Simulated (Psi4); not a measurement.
# Single-point calculation of C2H3N3 (part 1 of 2)

System: C2H3N3, multiplicity 3.
Method: OMP2/def2-SVP, UHF (Psi4 1.11).

The geometry is that of the parent species in another charge or spin state. The geometry comes from this level: PBE0-D4/def2-TZVP.

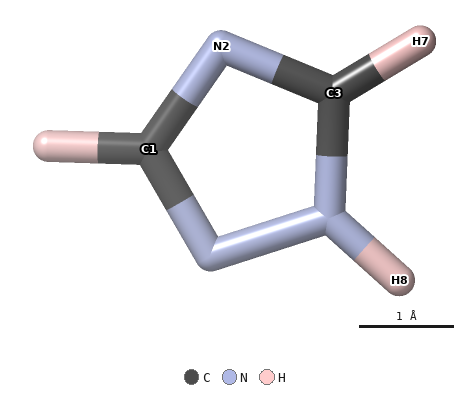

Figure 1. The input geometry (stick view, seen on its broad side; atoms are numbered from 1 in the order of the input). Bond lengths as drawn: C–H 1.08 Å, C–N 1.31 to 1.35 Å, H–N 1.01 Å and N–N 1.34 Å.

## Input (calc.dat)
```
memory 2200 MB

molecule geom {
  0 3
  C     -0.530960     1.103010    -0.164660
  N      0.765900     0.955480     0.199070
  C      0.902380    -0.348850     0.256780
  N     -0.258410    -0.940460    -0.057820
  N     -1.193820    -0.021370    -0.332430
  H     -1.000220     2.063970    -0.309960
  H      1.798670    -0.892590     0.514800
  H     -0.483540    -1.919190    -0.105790
  symmetry c1
  no_reorient
  no_com
}

set {
  reference       uhf
  puream          true
  e_convergence   1e-09
  d_convergence   1e-08
  scf_type        pk
  num_frozen_docc 5
  maxiter         100
}

energy('omp2/def2-SVP')
```

Run on 1 thread of AMD EPYC (Zen 3), 128 GiB of memory available, shared host.

Command:
```bash
psi4 -i calc.dat -o calc.out -n 1
```

## Output
```
Psi4 1.11 release

   => Loading Basis Set <=

    Name: DEF2-SVP
    Role: ORBITAL
    Keyword: BASIS

         ---------------------------------------------------------
                                   SCF
                              UHF Reference
                        1 Threads,   2098 MiB Core
         ---------------------------------------------------------

  ==> Geometry <==

    Molecular point group: c1
    Full point group: C1

    Geometry (in Angstrom), charge = 0, multiplicity = 3:

       Center              X                  Y                   Z               Mass
    ------------   -----------------  -----------------  -----------------  -----------------
         C           -0.530960000000     1.103010000000    -0.164660000000    12.000000000000
         N            0.765900000000     0.955480000000     0.199070000000    14.003074004430
         C            0.902380000000    -0.348850000000     0.256780000000    12.000000000000
         N           -0.258410000000    -0.940460000000    -0.057820000000    14.003074004430
         N           -1.193820000000    -0.021370000000    -0.332430000000    14.003074004430
         H           -1.000220000000     2.063970000000    -0.309960000000     1.007825032230
         H            1.798670000000    -0.892590000000     0.514800000000     1.007825032230
         H           -0.483540000000    -1.919190000000    -0.105790000000     1.007825032230

  Running in c1 symmetry.

  Rotational constants: A =      0.33769  B =      0.33361  C =      0.16782 [cm^-1]
  Rotational constants: A =  10123.76960  B =  10001.48667  C =   5031.12832 [MHz]
  Nuclear repulsion =  166.512759256757988

  Charge       = 0
  Multiplicity = 3
  Electrons    = 36
  Nalpha       = 19
  Nbeta        = 17

  ==> Algorithm <==

  SCF Algorithm Type is PK.
  DIIS enabled.
  MOM disabled.
  Fractional occupation disabled.
  Guess Type is SAD.
  Energy threshold   = 1.00e-09
  Density threshold  = 1.00e-08
  Integral threshold = 1.00e-12

  ==> Primary Basis <==

  Basis Set: DEF2-SVP
    Blend: DEF2-SVP
    Number of shells: 39
    Number of basis functions: 85
    Number of Cartesian functions: 90
    Spherical Harmonics?: true
    Max angular momentum: 2

  ==> Integral Setup <==

  Using in-core PK algorithm.
   Calculation information:
      Number of atoms:                   8
      Number of AO shells:              39
      Number of primitives:             75
      Number of atomic orbitals:        90
      Number of basis functions:        85

      Integral cutoff                 1.00e-12
      Number of threads:                 1

  Performing in-core PK
  Using 13362680 doubles for integral storage.
  We computed 298689 shell quartets total.
  Whereas there are 304590 unique shell quartets.

  ==> DiskJK: Disk-Based J/K Matrices <==

    J tasked:                  Yes
    K tasked:                  Yes
    wK tasked:                  No
    Memory [MiB]:             1573
    Schwarz Cutoff:          1E-12

  Minimum eigenvalue in the overlap matrix is 2.6100015281E-03.
  Reciprocal condition number of the overlap matrix is 4.4713727420E-04.
    Using symmetric orthogonalization.

  ==> Pre-Iterations <==

  SCF Guess: Superposition of Atomic Densities via on-the-fly atomic UHF (no occupation information).

   -------------------------
    Irrep   Nso     Nmo
   -------------------------
     A         85      85
   -------------------------
    Total      85      85
   -------------------------

  ==> Iterations <==

                        Total Energy        Delta E     RMS |[F,P]|

   @UHF iter SAD:  -240.41186948042753   -2.40412e+02   0.00000e+00
   @UHF iter   1:  -240.35222048565990    5.96490e-02   4.69852e-03 ADIIS/DIIS
   @UHF iter   2:  -240.43560962540622   -8.33891e-02   2.57561e-03 ADIIS/DIIS
   @UHF iter   3:  -240.45911720751920   -2.35076e-02   8.07403e-04 ADIIS/DIIS
   @UHF iter   4:  -240.46743323280091   -8.31603e-03   5.01886e-04 ADIIS/DIIS
   @UHF iter   5:  -240.47244345846269   -5.01023e-03   3.77151e-04 ADIIS/DIIS
   @UHF iter   6:  -240.47733613455640   -4.89268e-03   2.10184e-04 ADIIS/DIIS
   @UHF iter   7:  -240.47897798531753   -1.64185e-03   1.07713e-04 ADIIS/DIIS
   @UHF iter   8:  -240.47937700759897   -3.99022e-04   5.83663e-05 DIIS
   @UHF iter   9:  -240.47948933745334   -1.12330e-04   2.70527e-05 DIIS
   @UHF iter  10:  -240.47951391320532   -2.45758e-05   1.20061e-05 DIIS
   @UHF iter  11:  -240.47951651197582   -2.59877e-06   6.35641e-06 DIIS
   @UHF iter  12:  -240.47951749608023   -9.84104e-07   2.94051e-06 DIIS
   @UHF iter  13:  -240.47951760985200   -1.13772e-07   1.30442e-06 DIIS
   @UHF iter  14:  -240.47951764364711   -3.37951e-08   6.33832e-07 DIIS
   @UHF iter  15:  -240.47951765198064   -8.33353e-09   3.20352e-07 DIIS
   @UHF iter  16:  -240.47951765489972   -2.91908e-09   1.47735e-07 DIIS
   @UHF iter  17:  -240.47951765541444   -5.14717e-10   6.06196e-08 DIIS
   @UHF iter  18:  -240.47951765547145   -5.70139e-11   2.71034e-08 DIIS
   @UHF iter  19:  -240.47951765548135   -9.89075e-12   1.19191e-08 DIIS
   @UHF iter  20:  -240.47951765548152   -1.70530e-13   4.88375e-09 DIIS
  Energy and wave function converged.

  ==> Post-Iterations <==

   @Spin Contamination Metric:   2.352519192E-01
   @S^2 Expected:                2.000000000E+00
   @S^2 Observed:                2.235251919E+00
   @S   Expected:                1.000000000E+00
   @S   Observed:                1.000000000E+00

    Orbital Energies [Eh]
    ---------------------

    Alpha Occupied:

       1A    -15.614501     2A    -15.597150     3A    -15.557084
       4A    -11.306322     5A    -11.291691     6A     -1.438400
       7A     -1.191599     8A     -1.142224     9A     -0.872791
      10A     -0.844606    11A     -0.775583    12A     -0.720724
      13A     -0.645743    14A     -0.600042    15A     -0.522362
      16A     -0.513226    17A     -0.460338    18A     -0.454739
      19A     -0.230890

    Alpha Virtual:

      20A      0.179374    21A      0.206670    22A      0.219028
      23A      0.228360    24A      0.330456    25A      0.375055
      26A      0.386347    27A      0.448205    28A      0.524174
      29A      0.630833    30A      0.633042    31A      0.679528
      32A      0.681484    33A      0.757491    34A      0.806639
      35A      0.833184    36A      0.862553    37A      0.923971
      38A      0.944348    39A      0.967073    40A      1.002877
      41A      1.020180    42A      1.041298    43A      1.063415
      44A      1.104159    45A      1.165264    46A      1.187659
      47A      1.288514    48A      1.335911    49A      1.376973
      50A      1.434012    51A      1.438848    52A      1.556980
      53A      1.559510    54A      1.612599    55A      1.795343
      56A      1.823316    57A      1.894754    58A      1.934765
      59A      2.015137    60A      2.095535    61A      2.197376
      62A      2.210958    63A      2.219847    64A      2.263786
      65A      2.366282    66A      2.381490    67A      2.449325
      68A      2.522299    69A      2.693132    70A      2.843692
      71A      2.875933    72A      2.879662    73A      2.910182
      74A      2.924021    75A      3.042314    76A      3.121943
      77A      3.205420    78A      3.225118    79A      3.242671
      80A      3.314429    81A      3.466601    82A      3.534206
      83A      3.704941    84A      3.801338    85A      3.997258

    Beta Occupied:

       1A    -15.603288     2A    -15.577310     3A    -15.565293
       4A    -11.286358     5A    -11.270303     6A     -1.393375
       7A     -1.194456     8A     -1.062920     9A     -0.841470
      10A     -0.811111    11A     -0.754928    12A     -0.632248
      13A     -0.593686    14A     -0.574233    15A     -0.497090
      16A     -0.454590    17A     -0.435642

    Beta Virtual:

      18A      0.025033    19A      0.184433    20A      0.228030
      21A      0.234901    22A      0.236985    23A      0.302674
      24A      0.353948    25A      0.386855    26A      0.400767
      27A      0.492166    28A      0.546680    29A      0.652805
      30A      0.714577    31A      0.736671    32A      0.770910
      33A      0.783870    34A      0.820250    35A      0.850379
      36A      0.873687    37A      0.929091    38A      0.973569
      39A      1.015963    40A      1.024084    41A      1.030237
      42A      1.071264    43A      1.101702    44A      1.109847
      45A      1.175983    46A      1.195229    47A      1.310830
      48A      1.338275    49A      1.380496    50A      1.434184
      51A      1.477035    52A      1.569830    53A      1.594034
      54A      1.653745    55A      1.841998    56A      1.876887
      57A      1.896329    58A      1.936743    59A      2.021948
      60A      2.102898    61A      2.215739    62A      2.238778
      63A      2.269370    64A      2.306211    65A      2.372344
      66A      2.422605    67A      2.485901    68A      2.541389
      69A      2.719327    70A      2.874273    71A      2.886001
      72A      2.893436    73A      2.928569    74A      2.939322
      75A      3.051505    76A      3.169012    77A      3.213578
      78A      3.242579    79A      3.246435    80A      3.358647
      81A      3.485022    82A      3.533771    83A      3.709985
      84A      3.810585    85A      4.003837

    Final Occupation by Irrep:
              A
    DOCC [    17 ]
    SOCC [     2 ]
    NA   [    19 ]
    NB   [    17 ]

  @UHF Final Energy:  -240.47951765548152

   => Energetics <=

    Nuclear Repulsion Energy =            166.5127592567579882
    One-Electron Energy =                -655.6562349113850132
    Two-Electron Energy =                 248.6639579991455093
    Total Energy =                       -240.4795176554815157

  UHF NO Occupations:
  HONO-2 :   17  A 1.8891768
  HONO-1 :   18  A 1.0000000
  HONO-0 :   19  A 1.0000000
  LUNO+0 :   20  A 0.1108232
  LUNO+1 :   21  A 0.0032580
  LUNO+2 :   22  A 0.0028267
  LUNO+3 :   23  A 0.0022940

Computation Completed

Properties will be evaluated at   0.000000,   0.000000,   0.000000 [a0]

Properties computed using the SCF density matrix

 Multipole Moments:

 ------------------------------------------------------------------------------------
     Multipole            Electronic (a.u.)      Nuclear  (a.u.)        Total (a.u.)
 ------------------------------------------------------------------------------------

 L = 1.  Multiply by 2.5417464519 to convert [e a0] to [Debye]
 Dipole X            :          4.3760525           -4.2724440            0.1036085
 Dipole Y            :         -7.9665685            7.0537807           -0.9127878
 Dipole Z            :          1.3399246           -1.2972781            0.0426465
 Magnitude           :                                                    0.9196385

 ------------------------------------------------------------------------------------

	total time  =          3 seconds =       0.05 minutes
  Constructing Basis Sets for DFOCC...

   => Loading Basis Set <=

    Name: (DEF2-SVP AUX)
    Role: JKFIT
    Keyword: DF_BASIS_SCF

   => Loading Basis Set <=

    Name: (DEF2-SVP AUX)
    Role: RIFIT
    Keyword: DF_BASIS_CC
```

Timing: the Psi4 run behind this (8 atoms in its input) needed 88 s (wall time) on one thread of AMD EPYC 7R43 (Zen 3). The machine was shared, so the time is rough.
